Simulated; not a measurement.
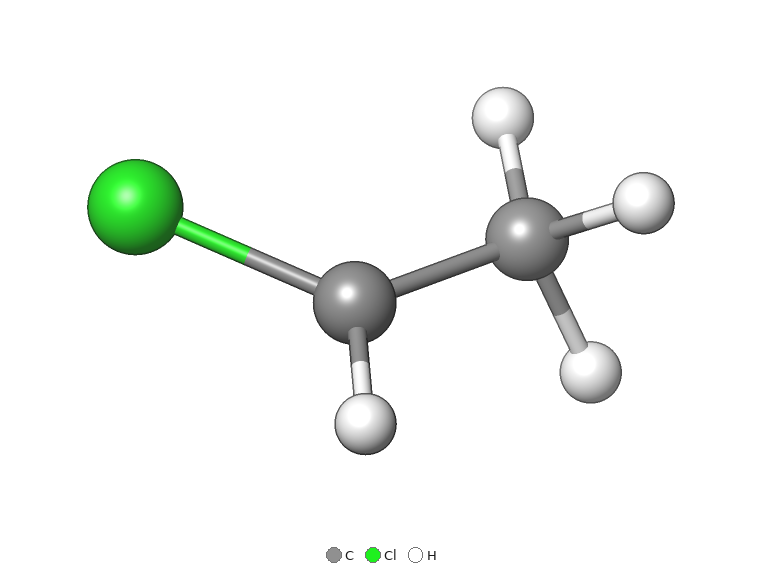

Rendered structure (ball-and-stick style).

State: charge +1, singlet. Computed geometry: PBE0-D4/def2-TZVP optimisation. No frequency run is at hand to confirm it as a minimum.

Description:

Formula C₂H₄Cl⁺. As SMILES it reads `C[CH+]Cl`. It has no ring. Among its groups: C–Cl bond. The point group is Cs. Coordination: 1 C tetrahedral; 1 C trigonal planar.

Cost: the PBE0-D4/def2-TZVP relaxation behind this (7 atoms in its input) took 4.6 s (wall time) on 2 threads of AMD EPYC 9B45. The host was shared, so the time is rough. The program was a development build.
